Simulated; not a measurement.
```xyz
5
charge -1, multiplicity 1
O    -0.0771    1.2728    0.2964
Si   -0.5963   -0.2700    0.7480
Cl    1.4052   -1.2918    0.7108
Cl   -1.2349   -0.9873   -1.2840
H     0.5032    1.2763   -0.4711
```

What structure does this define?

Formula Cl₂HOSi⁻. Its SMILES string is `O[Si-](Cl)Cl`. Among its groups: Si–O bond. The point group is Cs. Coordination: 1 O bent; 1 Si trigonal pyramidal.

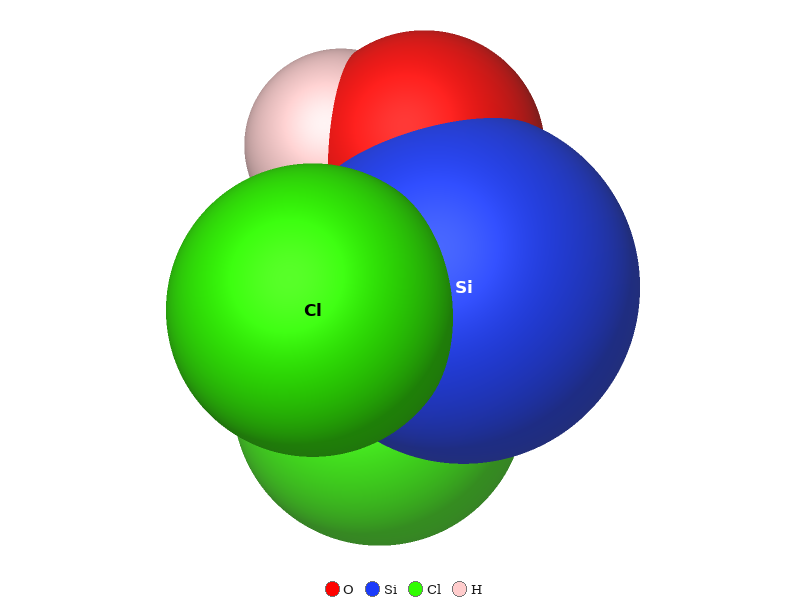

Source: calculation with the program.

The wB97M-V/def2-TZVPPD run behind this (5 atoms in its input) took 13 s on 2 threads of Arm Neoverse V2. The host was shared, and the program was a development build.
